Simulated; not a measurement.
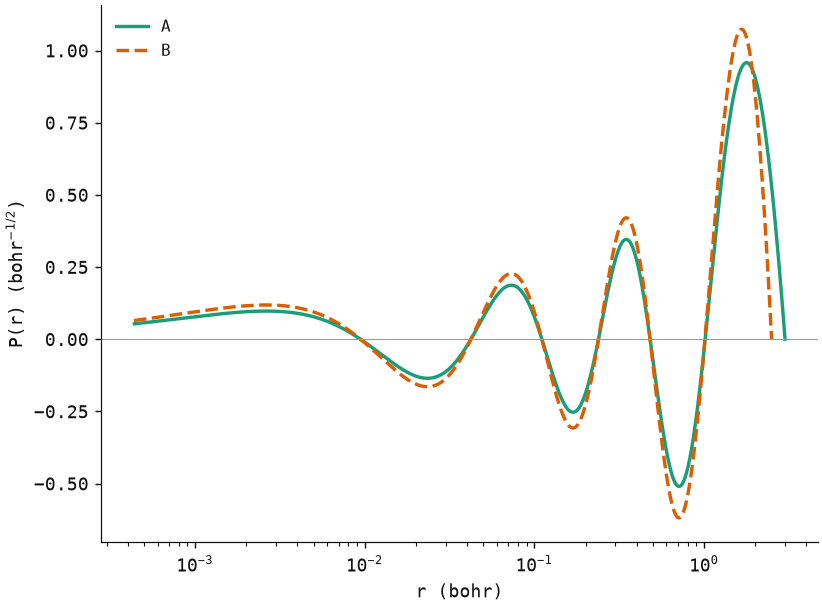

The moscovium ion Mc⁻ in [Rn] 5f14 6d10 7s2 7p4 was computed in two surroundings: the hard spherical wall at 2.5 bohr; the hard spherical wall at 3 bohr. Computed with the in-house radial solver: scalar-relativistic Kohn-Sham, LDA (Slater exchange, Perdew-Wang correlation), spin-unpolarised, spherical densities, finite nucleus.

The plot shows P(r) = r R(r) of the 7s orbital in both runs (large components where relativistic).

> Which curve belongs to which run?

A is the hard spherical wall at 3 bohr (⟨r⟩ = 1.76 bohr, eigenvalue 14.5 eV); B is the hard spherical wall at 2.5 bohr (⟨r⟩ = 1.56 bohr, eigenvalue 39.8 eV). The tighter surroundings squeeze the orbital.

Two timed runs behind this took 0.2 s of wall time each, on one thread (processor not recorded).
